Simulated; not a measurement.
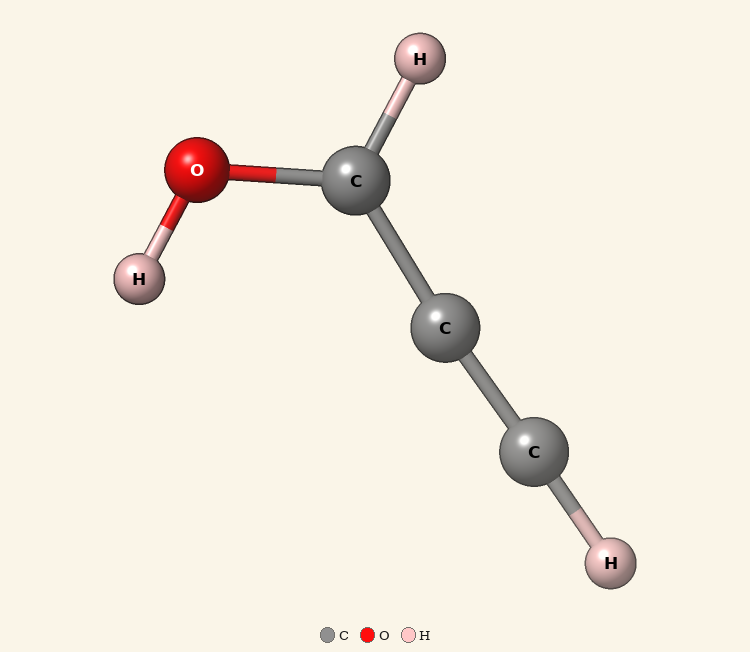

All atoms lie in one plane, which faces the viewer. The species has charge +1 and is a spin singlet. The computed structure is the end point of a PBE-D4/def2-SVP optimisation. No frequency run is at hand to confirm it as a minimum.

Question: Which symmetry elements does this geometry have?

Answer: It has 1 mirror plane, so the point group is Cs. The group has 2 operations. The geometry is achiral, and symmetry allows a dipole moment.

Time and hardware: the run behind this (7 atoms in its input) needed 8 s (wall time) on 2 threads of Arm Neoverse V1. The host was shared, and the program was a development build.
